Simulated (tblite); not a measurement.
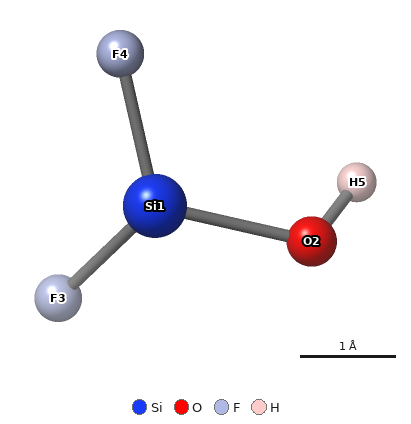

**Figure 1.** The starting structure (ball-and-stick view, seen at a tilt; atoms are numbered from 1 in the order of the input).

# SiHOF2: geometry relaxation

System: SiHOF2, multiplicity 2.
Method: GFN2-xTB geometry optimisation, gas phase (tblite 0.8.0).

## Input file
```
{"job": {"kind": "relax", "xc": "GFN2-xTB", "basis": "xTB"}, "charge": 0, "multiplicity": 2}
Si    -0.494996     0.033692     0.391210
O      1.143274    -0.447663     0.343657
F     -1.529598    -1.134812    -0.221453
F     -0.791165     1.568383    -0.113011
H      1.657066    -0.046081    -0.378784
```

The first line tells a small driver script what to run in tblite; the rest is the geometry in Å.

Run on 1 CPU thread, shared host.

Command:
```bash
OMP_NUM_THREADS=1 python <driver script> task.json out
```

## Log
```
step      E/eV     max force
  0    -431.16820    2.886
  1    -431.36825    1.863
  2    -431.52644    2.745
  3    -431.59793    0.989
  4    -431.63262    0.689
  5    -431.65790    0.478
  6    -431.66358    0.303
  7    -431.67186    0.326
  8    -431.67933    0.383
  9    -431.68578    0.321
 10    -431.68792    0.113
 11    -431.68847    0.101
 12    -431.68909    0.126
 13    -431.69048    0.236
 14    -431.69217    0.271
 15    -431.69349    0.166
 16    -431.69412    0.063
 17    -431.69436    0.067
 18    -431.69479    0.143
 19    -431.69575    0.238
 20    -431.69736    0.297
 21    -431.69902    0.230
 22    -431.70003    0.085
 23    -431.70025    0.138
 24    -431.70064    0.071
 25    -431.70089    0.068
 26    -431.70272    0.131
 27    -431.70352    0.276
 28    -431.70448    0.104
 29    -431.70484    0.038
 30    -431.70492    0.038
 31    -431.70494    0.004
```

## Trajectory as extended XYZ (Å, eV, eV/Å), 32 frames, from step=0 to step=31
```
5
Properties=species:S:1:pos:R:3:forces:R:3 step=0 energy=-431.16820
Si   -0.4950    0.0337    0.3912    1.0350  -1.1370   0.7890
O     1.1433   -0.4477    0.3437   -2.4150   1.2790  -0.9290
F    -1.5296   -1.1348   -0.2215    1.1570   1.4000   0.0420
F    -0.7912    1.5684   -0.1130    0.3050  -1.2080  -0.2740
H     1.6571   -0.0461   -0.3788   -0.0830  -0.3350   0.3720
5
Properties=species:S:1:pos:R:3:forces:R:3 step=1 energy=-431.36825
Si   -0.4802    0.0174    0.4025    0.3420  -0.4460   0.7460
O     1.1088   -0.4294    0.3304   -1.5200   0.8350  -0.6800
F    -1.5131   -1.1148   -0.2209    0.9120   1.0960  -0.0610
F    -0.7868    1.5511   -0.1169    0.2960  -1.2600  -0.1800
H     1.6559   -0.0509   -0.3735   -0.0300  -0.2240   0.1740
5
Properties=species:S:1:pos:R:3:forces:R:3 step=2 energy=-431.52644
Si   -0.4601   -0.0077    0.4394   -2.2390   1.1030   1.1410
O     1.0298   -0.3862    0.2958    2.2170  -0.4130  -0.4660
F    -1.4670   -1.0595   -0.2234   -0.0320   0.1090  -0.4670
F    -0.7722    1.4894   -0.1262    0.0780  -0.7130  -0.1410
H     1.6542   -0.0624   -0.3640   -0.0240  -0.0870  -0.0670
5
Properties=species:S:1:pos:R:3:forces:R:3 step=3 energy=-431.59793
Si   -0.4813    0.0017    0.4506   -0.1860   0.3490   0.9070
O     1.0512   -0.3898    0.2907   -0.1200  -0.2280   0.2320
F    -1.4674   -1.0584   -0.2278   -0.0230   0.1350  -0.4150
F    -0.7717    1.4834   -0.1278   -0.0010  -0.4440  -0.2250
H     1.6537   -0.0635   -0.3641    0.3300   0.1880  -0.4980
5
Properties=species:S:1:pos:R:3:forces:R:3 step=4 energy=-431.63262
Si   -0.4899    0.0072    0.4758    0.2020  -0.0520   0.6570
O     1.0468   -0.3887    0.2874   -0.1010  -0.0790   0.1110
F    -1.4615   -1.0478   -0.2369   -0.0140   0.1710  -0.2950
F    -0.7695    1.4654   -0.1337   -0.0930  -0.1190  -0.2630
H     1.6588   -0.0625   -0.3710    0.0070   0.0810  -0.2100
5
Properties=species:S:1:pos:R:3:forces:R:3 step=5 energy=-431.65790
Si   -0.4958    0.0083    0.5194    0.4040  -0.2260   0.1170
O     1.0394   -0.3844    0.2797   -0.0420  -0.0790   0.1910
F    -1.4510   -1.0272   -0.2525    0.0050   0.2000  -0.0860
F    -0.7684    1.4394   -0.1468   -0.1550   0.0450  -0.1660
H     1.6604   -0.0626   -0.3782   -0.2110   0.0600  -0.0560
5
Properties=species:S:1:pos:R:3:forces:R:3 step=6 energy=-431.66358
Si   -0.4927    0.0061    0.5315    0.2730  -0.1160  -0.0630
O     1.0385   -0.3850    0.2807    0.0920  -0.0820   0.1660
F    -1.4483   -1.0190   -0.2575    0.0230   0.2040  -0.0230
F    -0.7704    1.4332   -0.1522   -0.1280  -0.0450  -0.0730
H     1.6575   -0.0617   -0.3808   -0.2610   0.0390  -0.0060
5
Properties=species:S:1:pos:R:3:forces:R:3 step=7 energy=-431.67186
Si   -0.4834    0.0019    0.5454   -0.0090   0.0740  -0.2330
O     1.0412   -0.3885    0.2865    0.2830  -0.0930   0.1330
F    -1.4445   -1.0036   -0.2647    0.0360   0.1710   0.0360
F    -0.7761    1.4230   -0.1607   -0.0610  -0.1700   0.0550
H     1.6473   -0.0594   -0.3848   -0.2490   0.0180   0.0100
5
Properties=species:S:1:pos:R:3:forces:R:3 step=8 energy=-431.67933
Si   -0.4726   -0.0012    0.5524   -0.2110   0.1780  -0.2650
O     1.0491   -0.3948    0.2968    0.3590  -0.0580   0.0810
F    -1.4417   -0.9874   -0.2707    0.0340   0.1070   0.0510
F    -0.7834    1.4130   -0.1676    0.0130  -0.2160   0.1240
H     1.6332   -0.0561   -0.3892   -0.1950  -0.0100   0.0100
5
Properties=species:S:1:pos:R:3:forces:R:3 step=9 energy=-431.68578
Si   -0.4624   -0.0026    0.5530   -0.2320   0.1560  -0.1570
O     1.0619   -0.4028    0.3104    0.2580   0.0330   0.0210
F    -1.4400   -0.9716   -0.2755    0.0090   0.0120   0.0180
F    -0.7909    1.4030   -0.1722    0.0740  -0.1560   0.1160
H     1.6161   -0.0525   -0.3941   -0.1090  -0.0440   0.0010
5
Properties=species:S:1:pos:R:3:forces:R:3 step=10 energy=-431.68792
Si   -0.4606   -0.0017    0.5490   -0.0930   0.0380  -0.0240
O     1.0688   -0.4048    0.3163    0.0750   0.0740   0.0410
F    -1.4403   -0.9678   -0.2762   -0.0130  -0.0310  -0.0220
F    -0.7924    1.3997   -0.1716    0.0690  -0.0440   0.0480
H     1.6091   -0.0518   -0.3958   -0.0380  -0.0380  -0.0430
5
Properties=species:S:1:pos:R:3:forces:R:3 step=11 energy=-431.68847
Si   -0.4616   -0.0011    0.5470   -0.0100  -0.0350   0.0220
O     1.0707   -0.4037    0.3180   -0.0080   0.0850   0.0550
F    -1.4410   -0.9688   -0.2764   -0.0110  -0.0290  -0.0320
F    -0.7913    1.3995   -0.1703    0.0520   0.0120   0.0110
H     1.6078   -0.0524   -0.3967   -0.0220  -0.0320  -0.0560
5
Properties=species:S:1:pos:R:3:forces:R:3 step=12 energy=-431.68909
Si   -0.4630   -0.0012    0.5459    0.0580  -0.0910   0.0510
O     1.0724   -0.4008    0.3207   -0.0650   0.0920   0.0570
F    -1.4417   -0.9699   -0.2773   -0.0060  -0.0230  -0.0360
F    -0.7891    1.3991   -0.1690    0.0330   0.0550  -0.0180
H     1.6059   -0.0537   -0.3988   -0.0210  -0.0330  -0.0540
5
Properties=species:S:1:pos:R:3:forces:R:3 step=13 energy=-431.69048
Si   -0.4655   -0.0032    0.5453    0.1550  -0.1560   0.0850
O     1.0761   -0.3918    0.3283   -0.1360   0.0940   0.0440
F    -1.4427   -0.9716   -0.2806    0.0100  -0.0140  -0.0390
F    -0.7834    1.3977   -0.1664   -0.0020   0.1140  -0.0540
H     1.6001   -0.0576   -0.4050   -0.0270  -0.0390  -0.0360
5
Properties=species:S:1:pos:R:3:forces:R:3 step=14 energy=-431.69217
Si   -0.4678   -0.0077    0.5467    0.2000  -0.1580   0.0900
O     1.0806   -0.3773    0.3398   -0.1540   0.0780   0.0030
F    -1.4432   -0.9727   -0.2866    0.0350  -0.0050  -0.0350
F    -0.7750    1.3953   -0.1636   -0.0380   0.1390  -0.0650
H     1.5900   -0.0641   -0.4146   -0.0430  -0.0530   0.0060
5
Properties=species:S:1:pos:R:3:forces:R:3 step=15 energy=-431.69349
Si   -0.4682   -0.0125    0.5498    0.1380  -0.0760   0.0520
O     1.0829   -0.3646    0.3482   -0.0990   0.0290  -0.0100
F    -1.4422   -0.9725   -0.2922    0.0540  -0.0020  -0.0230
F    -0.7688    1.3933   -0.1623   -0.0540   0.1020  -0.0360
H     1.5809   -0.0703   -0.4219   -0.0390  -0.0520   0.0170
5
Properties=species:S:1:pos:R:3:forces:R:3 step=16 energy=-431.69412
Si   -0.4666   -0.0147    0.5523    0.0220   0.0180   0.0080
O     1.0829   -0.3600    0.3508   -0.0230  -0.0140   0.0080
F    -1.4403   -0.9712   -0.2948    0.0610  -0.0050  -0.0120
F    -0.7678    1.3928   -0.1625   -0.0450   0.0420   0.0060
H     1.5763   -0.0734   -0.4241   -0.0150  -0.0410  -0.0110
5
Properties=species:S:1:pos:R:3:forces:R:3 step=17 energy=-431.69436
Si   -0.4653   -0.0149    0.5533   -0.0340   0.0580  -0.0070
O     1.0831   -0.3595    0.3521    0.0160  -0.0180  -0.0010
F    -1.4385   -0.9703   -0.2960    0.0620  -0.0080  -0.0080
F    -0.7688    1.3931   -0.1628   -0.0340   0.0110   0.0260
H     1.5742   -0.0748   -0.4251   -0.0100  -0.0440  -0.0100
5
Properties=species:S:1:pos:R:3:forces:R:3 step=18 energy=-431.69479
Si   -0.4642   -0.0142    0.5548   -0.0950   0.1040  -0.0260
O     1.0827   -0.3587    0.3536    0.0590  -0.0230   0.0000
F    -1.4343   -0.9697   -0.2978    0.0550  -0.0120  -0.0060
F    -0.7710    1.3945   -0.1624   -0.0200  -0.0260   0.0490
H     1.5712   -0.0783   -0.4266    0.0010  -0.0420  -0.0180
5
Properties=species:S:1:pos:R:3:forces:R:3 step=19 energy=-431.69575
Si   -0.4628   -0.0115    0.5577   -0.1700   0.1590  -0.0510
O     1.0827   -0.3550    0.3586    0.1240  -0.0160  -0.0250
F    -1.4233   -0.9696   -0.3028    0.0420  -0.0140  -0.0010
F    -0.7754    1.3982   -0.1601   -0.0020  -0.0790   0.0790
H     1.5635   -0.0885   -0.4317    0.0070  -0.0490  -0.0020
5
Properties=species:S:1:pos:R:3:forces:R:3 step=20 energy=-431.69736
Si   -0.4627   -0.0047    0.5617   -0.2180   0.1870  -0.0760
O     1.0820   -0.3470    0.3663    0.1840  -0.0010  -0.0450
F    -1.4025   -0.9718   -0.3115    0.0130  -0.0070   0.0030
F    -0.7831    1.4062   -0.1541    0.0090  -0.1250   0.0990
H     1.5510   -0.1091   -0.4408    0.0130  -0.0540   0.0190
5
Properties=species:S:1:pos:R:3:forces:R:3 step=21 energy=-431.69902
Si   -0.4647    0.0043    0.5647   -0.1720   0.1340  -0.0740
O     1.0820   -0.3356    0.3752    0.1880   0.0330  -0.0880
F    -1.3784   -0.9760   -0.3217   -0.0160   0.0130   0.0060
F    -0.7912    1.4156   -0.1452   -0.0010  -0.1160   0.0820
H     1.5369   -0.1347   -0.4515    0.0010  -0.0630   0.0730
5
Properties=species:S:1:pos:R:3:forces:R:3 step=22 energy=-431.70003
Si   -0.4677    0.0116    0.5643   -0.0430   0.0270  -0.0360
O     1.0813   -0.3295    0.3762    0.0720   0.0360   0.0250
F    -1.3647   -0.9801   -0.3258   -0.0480   0.0220  -0.0060
F    -0.7967    1.4218   -0.1385   -0.0260  -0.0500   0.0320
H     1.5323   -0.1503   -0.4546    0.0440  -0.0360  -0.0150
5
Properties=species:S:1:pos:R:3:forces:R:3 step=23 energy=-431.70025
Si   -0.4695    0.0131    0.5642    0.0560  -0.0490   0.0090
O     1.0853   -0.3174    0.3850    0.0420   0.0630  -0.1150
F    -1.3574   -0.9816   -0.3322   -0.0380   0.0320  -0.0070
F    -0.7965    1.4232   -0.1330   -0.0560   0.0130  -0.0080
H     1.5227   -0.1638   -0.4624   -0.0040  -0.0600   0.1210
5
Properties=species:S:1:pos:R:3:forces:R:3 step=24 energy=-431.70064
Si   -0.4692    0.0112    0.5629    0.0570  -0.0400   0.0120
O     1.0850   -0.3209    0.3806   -0.0130   0.0370   0.0050
F    -1.3643   -0.9806   -0.3288   -0.0360   0.0240  -0.0120
F    -0.7955    1.4210   -0.1351   -0.0540   0.0170  -0.0080
H     1.5284   -0.1572   -0.4579    0.0450  -0.0370   0.0020
5
Properties=species:S:1:pos:R:3:forces:R:3 step=25 energy=-431.70089
Si   -0.4688    0.0112    0.5629    0.0440  -0.0340   0.0020
O     1.0854   -0.3192    0.3805   -0.0180   0.0260   0.0330
F    -1.3642   -0.9803   -0.3294   -0.0290   0.0270  -0.0070
F    -0.7968    1.4212   -0.1345   -0.0520   0.0110  -0.0040
H     1.5291   -0.1594   -0.4579    0.0560  -0.0300  -0.0250
5
Properties=species:S:1:pos:R:3:forces:R:3 step=26 energy=-431.70272
Si   -0.4662    0.0136    0.5633   -0.0300   0.0130  -0.0400
O     1.0902   -0.2995    0.3843   -0.0220  -0.0130   0.1050
F    -1.3560   -0.9767   -0.3383    0.0040   0.0370   0.0170
F    -0.8132    1.4251   -0.1257   -0.0350  -0.0280   0.0190
H     1.5298   -0.1889   -0.4620    0.0820  -0.0090  -0.1020
5
Properties=species:S:1:pos:R:3:forces:R:3 step=27 energy=-431.70352
Si   -0.4627    0.0235    0.5638   -0.0820   0.0510  -0.0660
O     1.1003   -0.2564    0.3962    0.1320  -0.0290  -0.2400
F    -1.3280   -0.9708   -0.3598    0.0400   0.0480   0.0430
F    -0.8500    1.4363   -0.1036   -0.0060  -0.0690   0.0340
H     1.5250   -0.2590   -0.4750   -0.0830  -0.0010   0.2300
5
Properties=species:S:1:pos:R:3:forces:R:3 step=28 energy=-431.70448
Si   -0.4627    0.0201    0.5612   -0.0220   0.0300  -0.0100
O     1.0972   -0.2780    0.3883   -0.0320  -0.0070   0.0790
F    -1.3427   -0.9698   -0.3486    0.0000   0.0030   0.0010
F    -0.8406    1.4302   -0.1131   -0.0070  -0.0220   0.0150
H     1.5334   -0.2290   -0.4662    0.0600  -0.0050  -0.0850
5
Properties=species:S:1:pos:R:3:forces:R:3 step=29 energy=-431.70484
Si   -0.4622    0.0234    0.5608   -0.0120   0.0190  -0.0050
O     1.0989   -0.2698    0.3895   -0.0100  -0.0020   0.0250
F    -1.3363   -0.9684   -0.3526    0.0000   0.0010   0.0000
F    -0.8503    1.4328   -0.1079   -0.0020  -0.0140   0.0090
H     1.5345   -0.2445   -0.4681    0.0240  -0.0040  -0.0290
5
Properties=species:S:1:pos:R:3:forces:R:3 step=30 energy=-431.70492
Si   -0.4617    0.0268    0.5601    0.0020   0.0020   0.0010
O     1.1006   -0.2617    0.3902    0.0130   0.0010  -0.0350
F    -1.3303   -0.9669   -0.3564    0.0000  -0.0010  -0.0010
F    -0.8603    1.4355   -0.1027    0.0020  -0.0020   0.0010
H     1.5363   -0.2601   -0.4696   -0.0160   0.0000   0.0340
5
Properties=species:S:1:pos:R:3:forces:R:3 step=31 energy=-431.70494
Si   -0.4618    0.0261    0.5601    0.0010   0.0010   0.0010
O     1.1000   -0.2641    0.3896    0.0000   0.0010  -0.0040
F    -1.3322   -0.9673   -0.3552   -0.0010  -0.0010  -0.0010
F    -0.8581    1.4347   -0.1040    0.0000   0.0000   0.0010
H     1.5366   -0.2559   -0.4688   -0.0010  -0.0010   0.0030
```

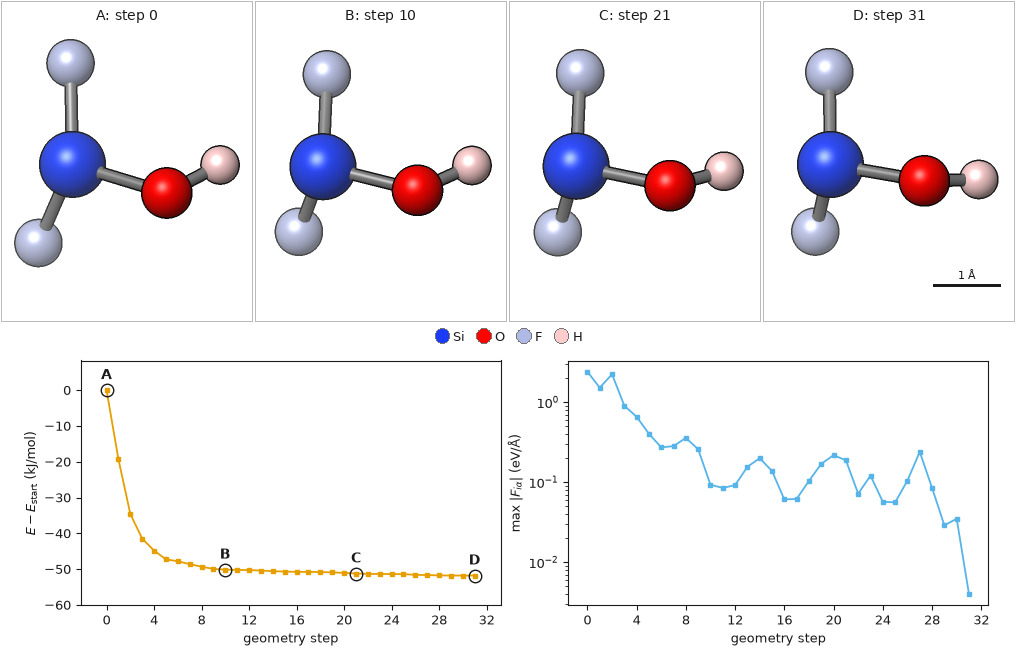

**Figure 2.** Frames of the relaxation (ball-and-stick view, seen at a tilt) above the curves, on which the letters mark them (steps are counted from 0).

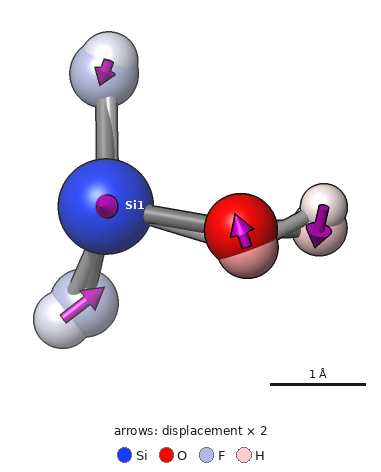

**Figure 3.** Start (faint) and end (solid) with the displacements as pink arrows, magnified 2 times (ball-and-stick view, seen at a tilt). The two geometries are laid on each other by the best rigid fit. The largest move after the best rigid fit is that of F3, 0.28 Å. Largest moves by element: F 0.28 Å, H 0.26 Å, O 0.20 Å, Si 0.17 Å. Among the contacts that change: Si1–O2 1.708 → 1.598 Å, Si1–F3 1.677 → 1.607 Å, Si1–F4 1.642 → 1.607 Å, O2–H5 0.973 → 0.963 Å. Among the angles that change: F3–Si1–F4 115.3° → 100.0°, Si1–O2–H5 114.2° → 122.5°, O2–Si1–F4 115.3° → 110.9°. After 31 geometry steps the energy has fallen by 51.8 kJ/mol. Largest force component: 2.4 eV/Å at the start, 0.004 eV/Å at the end. (Atoms are counted from 1 in the order of the input.)

## Summary

```tsv
quantity	value
outcome	converged
total energy	−431.7049 eV
peak memory	0.18 GiB
```

Timing: the GFN2-xTB geometry optimisation behind this (5 atoms in its input) took 0.41 s of wall time on one thread of Arm Neoverse N1. The machine was shared with other jobs, which can slow a run.
